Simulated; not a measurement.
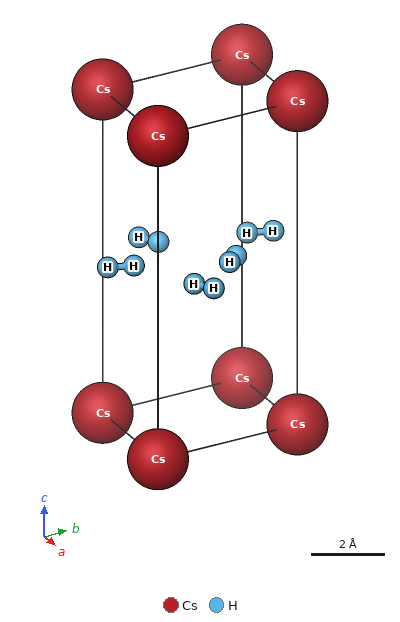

**Figure 1.** The structure as given in the input (ball-and-stick view of the cell of the calculation, seen slightly off an axis). An atom can appear more than once, as a periodic image.

# Band-structure calculation of CsH6

- system: CsH6 (7 atoms in the cell)
- method: DFT r2SCAN, scalar-relativistic, plane waves, PAW, no spin polarisation

The structure was made by a generator, so it may or may not be a known phase. Figures and captions count atoms from 1; the log counts them from 0 in places.

The input
```yaml
crystal:
  lattice:
    - [5.533610381, 0.0, 0.0]
    - [-2.7668051905, 4.7922471646, 0.0]
    - [0.0, 0.0, 9.1784841271]
  atoms:
    - { symbol: Cs, position: [0.0, 0.0, 0.0] }
    - { symbol: H, position: [0.2913762382, 0.9216675688, 0.5] }
    - { symbol: H, position: [0.0783324312, 0.3697086693, 0.5] }
    - { symbol: H, position: [0.6302913307, 0.7086237618, 0.5] }
    - { symbol: H, position: [0.9216675688, 0.2913762382, 0.5] }
    - { symbol: H, position: [0.3697086693, 0.0783324312, 0.5] }
    - { symbol: H, position: [0.7086237618, 0.6302913307, 0.5] }
basis:
  ecutwfc: 500
kpoints:
  mp_grid: { grid: [12, 12, 4] }
  band_path:
    path:
      - [[0.0, 0.0, 0.0], [0.5, 0.0, 0.0], [0.33333333, 0.33333333, 0.0], [0.0, 0.0, 0.0], [0.0, 0.0, 0.5], [0.5, 0.0, 0.5], [0.33333333, 0.33333333, 0.5], [0.0, 0.0, 0.5]]
      - [[0.5, 0.0, 0.5], [0.5, 0.0, 0.0]]
      - [[0.33333333, 0.33333333, 0.5], [0.33333333, 0.33333333, 0.0]]
    npoints: 14
hamiltonian:
  xc: r2scan
scf:
  occupations: { method: gaussian, width: 0.1 }
  n_extra_bands: 17
output:
  forces: true
  stress: true
  eigenvalues: true
  populations: true
  dos: { projected: true, de: 0.02, nscf_kmesh: { grid: [15, 15, 5] } }
  bader: true
  write_density: true
  write_potential: true
  elf: true
  volumetric_format: npy
```

Machine: 1 thread of Intel Xeon @ 2.50GHz (Skylake/Cascade Lake), 189 GiB of memory available, shared host.

Launch command:
```bash
dft run input.yaml --threads 1 --pin off --max-ram 2560MiB --backend cpu --events-out ev --progress --plain --runs-dir out
```

Log
```
scf.n_extra_bands = 17 over 8 filled bands (N_el = 15.0): the run solves 25 bands
Engine: dft, x86_64-unknown-linux-gnu
Pseudopotentials: kind: paw
Pseudopotential: Cs, paw, valence charge 9, recommended cutoff 500 eV (meta_gga), Cs.paw
Pseudopotential: H, paw, valence charge 1, recommended cutoff 500 eV (meta_gga), H.paw
Functional definition: r2SCAN
  parameter k0 = 0.174
  parameter k1 = 0.065
  parameter a1 = 4.9479
  exchange = r2scan_x(k0 = k0, k1 = k1, a1 = a1)
  correlation = r2scan_c
Crystal: 7 atoms, lattice volume = 243.399 Å³
Basis set: ecut = 500 eV, 6195 PW (Γ), exchange–correlation on 180×180×288 points (64 copies of the dense FFT grid, shifted against one another)
Bands: 25, of which v1, the nominal top of the filled ones, is band 8 counted from 1 (7 counted from 0)
Symmetry: 12 space group operations
Space group: P-62m (ITA 189), of the structure as read, at distance tolerance 6.2e-5 Å
k-points: 57 of 576 (time reversal used)
Non-local potential: Cs, projectors of the file, l = 0: 3, l = 1: 2, l = 2: 2, l = 3: 2
Non-local potential: H, projectors of the file, l = 0: 2, l = 1: 1
PAW form: soft (Blöchl's): semilocal exchange-correlation on the pseudo side does not see the compensation charge
PAW frozen core: Cs, regenerated for the run's functional (the file was generated under x = pbe(κ = 0.804, μ = 0.2195149727645171), c = pbe(β = 0.06672455060314922))
PAW one-centre angular grid: Cs, 302 points (default); XC on 160 Gauss nodes
PAW one-centre angular grid: H, 302 points (default); XC on 160 Gauss nodes
Initial density: superposition of atomic densities (neutral atoms: chi_scale 0, normalization atom), corrected by the library's trained network
Initial wavefunctions: pseudopotential atomic-orbital guess
Functional: x = r2scan, c = r2scan; τ floored in thin density (d = 2e-4 eV/Å³)
SCF iter   1: F=—  HF=-5781.569896 eV  |F-HF|=—  |Δ(HF+E_count)|=         —  Δρ=3.08e-3  dr2=1.30e-1  dr2_τ=3.28e-2  ethr=1.77e-3  ⟨swp⟩=6.2  Hψ=8834  notcnv=0  defer=58
preconditioner: auto → LDOS  [metal: Δε(μ)=0.040 eV  Ē_g=4.804 eV  σ=0.100 eV  W_gap=0.22  n_scr=22 (ndim 8)  ℏωp=2.4 eV  f_vac=0.120  D(μ)=1.57/eV (n_scr^D=2)  β→1.0]
SCF iter   2: F=—  HF=-5781.342642 eV  |F-HF|=—  |Δ(HF+E_count)|=   2.27e-1  Δρ=1.50e-3  dr2=1.46e-2  dr2_τ=2.19e-4  ethr=8.65e-4  ⟨swp⟩=3.1  Hψ=2751  notcnv=0  defer=545
preconditioner: auto → Kerker (q_TF=auto, 1.715 Å⁻¹)  [metal: Δε(μ)=0.051 eV  Ē_g=4.778 eV  σ=0.100 eV  W_gap=0.28  n_scr=22 (ndim 8)  ℏωp=2.4 eV  f_vac=0.007  D(μ)=1.47/eV (n_scr^D=2)  β→0.5]
SCF iter   3: F=—  HF=-5781.341863 eV  |F-HF|=—  |Δ(HF+E_count)|=   7.79e-4  Δρ=6.24e-4  dr2=5.84e-3  dr2_τ=1.94e-5  ethr=9.76e-5  ⟨swp⟩=2.1  Hψ=1474  notcnv=0  defer=545
SCF iter   4: F=—  HF=-5781.341031 eV  |F-HF|=—  |Δ(HF+E_count)|=   8.32e-4  Δρ=2.47e-4  dr2=5.41e-4  dr2_τ=4.04e-6  ethr=3.89e-5  ⟨swp⟩=3.0  Hψ=1705  notcnv=0  defer=545
SCF iter   5: F=—  HF=-5781.341418 eV  |F-HF|=—  |Δ(HF+E_count)|=   3.88e-4  Δρ=7.95e-5  dr2=5.34e-5  dr2_τ=4.81e-7  ethr=3.61e-6  ⟨swp⟩=2.0  Hψ=1263  notcnv=0  defer=545
SCF iter   6: F=—  HF=-5781.341496 eV  |F-HF|=—  |Δ(HF+E_count)|=   7.74e-5  Δρ=2.26e-5  dr2=2.54e-6  dr2_τ=7.86e-8  ethr=3.56e-7  ⟨swp⟩=2.4  Hψ=1864  notcnv=0  defer=545
SCF iter   7: F=—  HF=-5781.341503 eV  |F-HF|=—  |Δ(HF+E_count)|=   7.57e-6  Δρ=5.91e-6  dr2=2.13e-7  dr2_τ=2.89e-9  ethr=1.69e-8  ⟨swp⟩=2.0  Hψ=1265  notcnv=0  defer=545
SCF iter   8: F=-5781.341504 eV  HF=-5781.341504 eV  |F-HF|=2.16e-8  |Δ(HF+E_count)|=   5.50e-7  Δρ=1.51e-6  dr2=1.31e-8  dr2_τ=1.41e-10  ethr=6.67e-10  ⟨swp⟩=17.8  Hψ=11785  notcnv=0
SCF 1 converged in 8 iterations: F = -5781.341504 eV  dr2 = 1.31e-8
  greatest PAW one-centre occupation: 0.917 electrons in one spin orbital (limit 2), on the Cs atom at site 0 (counted from 0), in its partial waves of l = 0
```

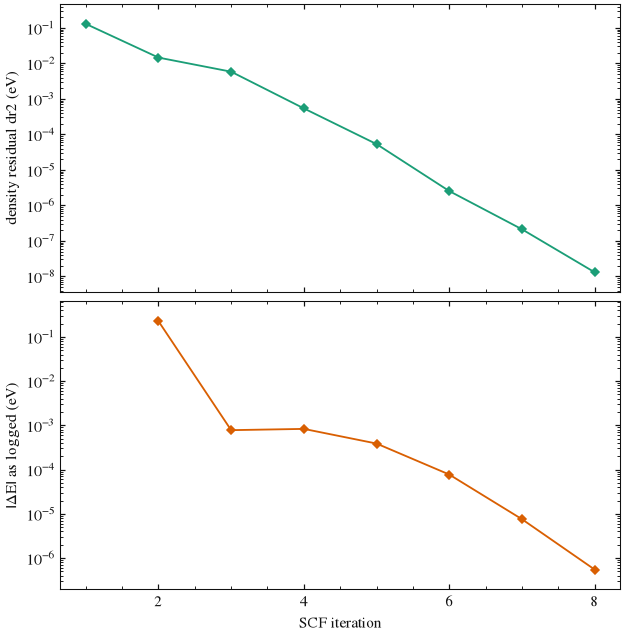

**Figure 2.** Convergence of the self-consistent field: density residual dr2 and size of the energy change against the SCF iteration. The residual falls at every step.

```
NSCF: frozen V_eff on 129 k-points
NSCF: frozen V_eff on 81 k-points
SCF converged after 8 iterations
Free energy (F): -5781.341504 eV
Harris-Foulkes:  -5781.341504 eV  (|F-HF|=2.16e-8)
Internal energy: -5781.334260 eV  (E = F + TS)
E sigma→0 (E₀):  -5781.337882 eV
Entropy (-TS):   -0.007244 eV (-1.035 meV/atom)
Fermi energy:    0.707382 eV
--- Per-component energies (eV) ---
  E_band       = -163.640607
  E_kinetic    = 221.270441
  E_local      = -593.976462  (includes V_loc(G=0)·N_el)
  E_nonlocal   = 39.464950
  E_hartree    = 196.545336
  E_xc         = -213.815925
  E_vxc        = -210.236442  (∫ρ·V_xc dr)
  E_paw        = -5096.785796  (= ΣΔE_a)
  E_vpaw       = -24.342698  (= ΣTr[D̂ρ^β])
  E_aug_tail   = -0.002698  (compensation charges beyond the density's cutoff)
  E_vtau       = 11.092198  (kinetic-family band-sum trace: ∫τ·v_τ [+ j·A + Jᵃ·Aᵃ] dr)
  E_ewald      = -334.083986
  E_core_change = 0.049879  (= ΣΔE_core)
  E_smearing   = -0.007244  (= −TS)
  E_closure    = 0.000000  (closes the sum)
  Σ components = -5781.341504   (vs F -5781.341504, Δ=0.00e0)
--- Forces (eV/Å), atoms counted from 1 ---
  atom   1  Cs    -0.00000000     0.00000000     0.00000000
  atom   2  H     -0.00140415     0.30610394     0.00000000
  atom   3  H     -0.26439171    -0.15426800     0.00000000
  atom   4  H      0.26579586    -0.15183594     0.00000000
  atom   5  H      0.26579586     0.15183594     0.00000000
  atom   6  H     -0.00140415    -0.30610394     0.00000000
  atom   7  H     -0.26439171     0.15426800     0.00000000
  max |Σ_I F_I| component: 5.55e-17 eV/Å
--- Stress (GPa, compression-positive) ---
       -0.165830       0.000000       0.000000
       -0.000000      -0.165830       0.000000
        0.000000       0.000000       0.030569
  P = ⅓ Tr σ = -0.1004 GPa (-1.004 kbar)
--- Band table (eV; the first three rows and the last of 57) ---
  k-point 0: bands = ["-24.4060", "-10.8959", "-10.7696", "-10.7696", "-9.2034", "-7.8381", "-7.8381", "-0.3688", "1.3146", "2.8336", "3.2569", "3.2569", "3.4423", "4.3401", "4.3401", "4.3422", "4.3422", "5.5576", "5.7715", "5.9403", "7.1609", "7.3044", "7.3044", "8.0094", "8.2518"]
  k-point 1: bands = ["-24.4060", "-10.8964", "-10.7696", "-10.7696", "-9.2021", "-7.8381", "-7.8381", "-0.4418", "1.5708", "2.6502", "3.2669", "3.2669", "3.4538", "4.1176", "4.1176", "4.5909", "4.5909", "5.3110", "5.6709", "6.2330", "6.8666", "7.5360", "7.5360", "7.7478", "7.7478"]
  k-point 2: bands = ["-24.4060", "-10.8970", "-10.7696", "-10.7696", "-9.2009", "-7.8382", "-7.8382", "-0.5056", "2.0331", "2.2410", "3.2786", "3.2786", "3.4655", "4.0217", "4.0217", "4.7197", "4.7197", "5.5097", "5.5819", "5.6373", "7.3155", "7.3756", "7.3756", "8.0272", "8.0272"]
  k-point 56: bands = ["-24.4017", "-10.8823", "-10.8357", "-10.8357", "-8.3661", "-8.3661", "-8.3157", "1.6363", "1.6363", "2.3091", "2.3091", "2.4903", "3.7110", "3.7110", "3.9681", "4.2998", "4.7071", "4.7071", "6.5302", "6.5302", "6.6732", "7.2749", "7.2749", "7.4199", "8.5456"]
--- Löwdin populations: 7 sites ---
  site symbol       q [e]
     0     Cs      8.9558
     1      H      0.9707
     2      H      0.9707
     3      H      0.9707
     4      H      0.9707
     5      H      0.9707
     6      H      0.9707
  spilling = 0.014687 (of n_electrons = 15.000000)
--- Bader charges: 7 sites ---
  site symbol  charge [e]  shift [e]
     0     Cs      0.0636     0.0000
     1      H     -0.0106     0.0000
     2      H     -0.0106     0.0000
     3      H     -0.0106     0.0000
     4      H     -0.0106     0.0000
     5      H     -0.0106     0.0000
     6      H     -0.0106     0.0000
  estimated error of the sums over rays = 3.9e-5 e
```

File bader_charges.tsv
```
# site	symbol	x_ang	y_ang	z_ang	partial_charge_e	electrons	volume_ang3	relative_density_drop	shared_charge_e	partial_wave_shift_e
# quadrature_error_electrons = 3.9e-5
0	Cs	0.0000	0.0000	0.0000	0.06360	54.93640	96.48	-	0.06360	0.00000
1	H	-0.9377	4.4169	4.5892	-0.01060	1.01060	10.26	-	-0.01060	0.00000
2	H	-0.5895	1.7717	4.5892	-0.01060	1.01060	10.26	-	-0.01060	0.00000
3	H	1.5272	3.3959	4.5892	-0.01060	1.01060	10.26	-	-0.01060	0.00000
4	H	4.2940	1.3963	4.5892	-0.01060	1.01060	10.26	-	-0.01060	0.00000
5	H	1.8291	0.3754	4.5892	-0.01060	1.01060	10.26	-	-0.01060	0.00000
6	H	2.1774	3.0205	4.5892	-0.01060	1.01060	10.26	-	-0.01060	0.00000
```

File populations.tsv
```
# site	symbol	l	j	q
# orbitals = lowdin
# n_electrons = 15.000000
# spilling = 0.014687
0	Cs	0_5S	-	1.998821
0	Cs	0_6S	-	0.960397
0	Cs	1_5P	-	5.996579
1	H	0_1S	-	0.970651
2	H	0_1S	-	0.970651
3	H	0_1S	-	0.970651
4	H	0_1S	-	0.970651
5	H	0_1S	-	0.970651
6	H	0_1S	-	0.970651
```

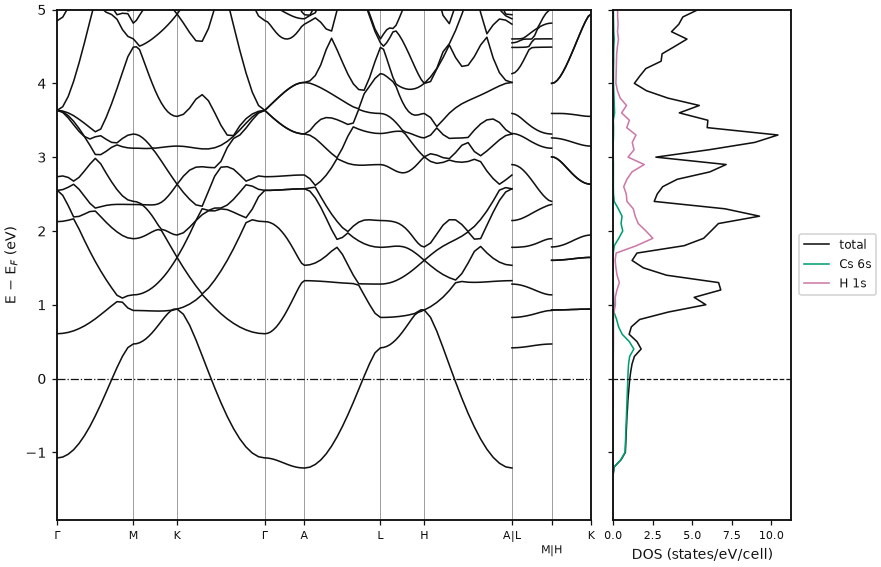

**Figure 3.** Band structure along Γ–M–K–Γ–A–L–H–A|L–M|H–K and density of states (projected on Löwdin-orthogonalised atomic shells), with energies from the Fermi level. Bands cross the Fermi level: a metal at this level of theory.

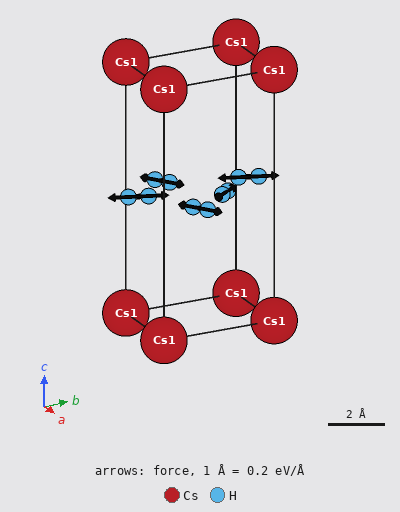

**Figure 4.** Forces on the atoms as black arrows (ball-and-stick view of the cell of the calculation, seen slightly off an axis; atoms are numbered from 1 in the order of the input). The largest act on all 6 H atoms (0.31 eV/Å). The geometry is not a stationary point of this energy.

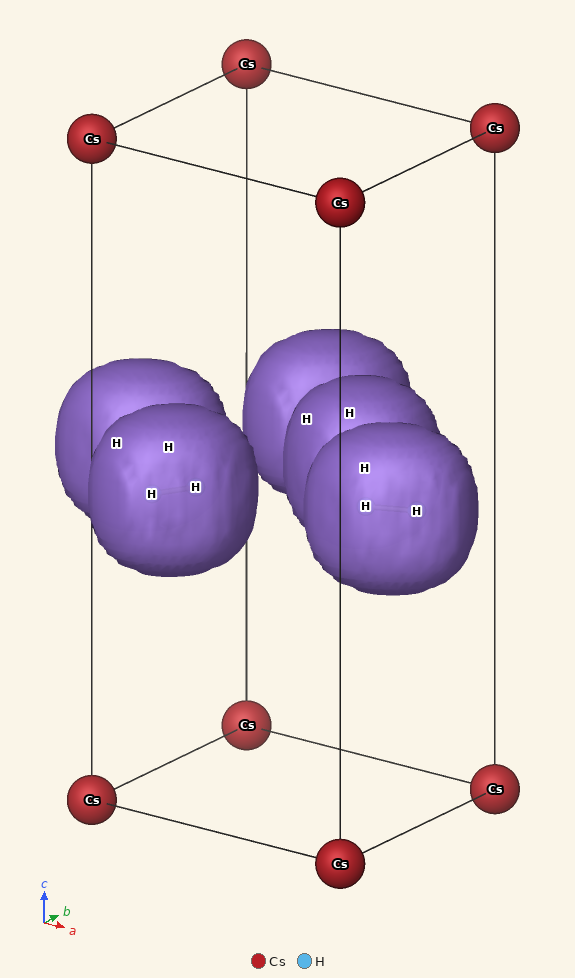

**Figure 5.** Isosurface of the electron localisation function at 0.9 (purple), seen slightly off an axis. Only the valence region is drawn (cores and ρ < 0.01 e/Å³ removed). Sticks mark near contacts. The outline is the cell set on symmetry axes. Along the contacts the grid gives the following. In a PAW calculation such maps are meaningful between the atoms, not at the nuclei.

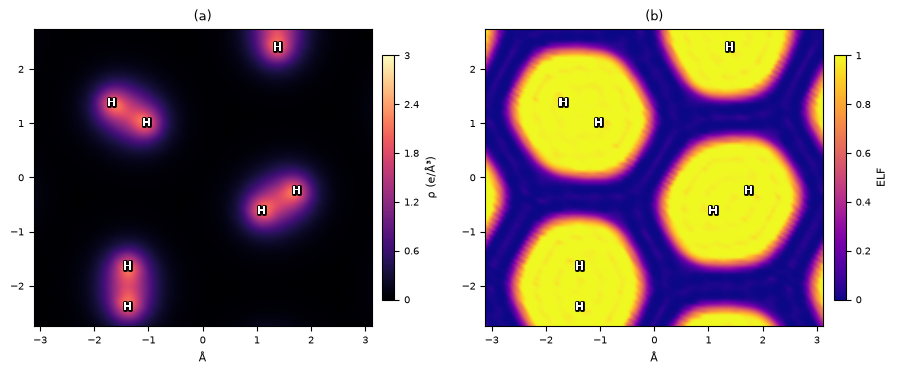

**Figure 6.** (a) valence electron density; (b) electron localisation function on the (001) plane of the conventional cell. Atoms in the plane: H. H–H (0.75 Å): the density is about 1.8 e/Å³ at the midpoint; the ELF is about 1 at the midpoint (a covalent bond by its length). Away from the nuclei the density in this plane falls to 0.007 e/Å³ at its lowest.

Key numbers

```tsv
quantity	value
outcome	converged
space group (tolerance 0.01 Å)	P-62m (189)
electrons treated	15
free energy	−5781.3415 eV
Fermi energy	0.707 eV
gap on the k-point mesh	none (metallic)
pressure	−0.10 GPa
largest force (length of the vector)	0.306 eV/Å
wall time	7.5 min
peak memory	1.3 GiB
```
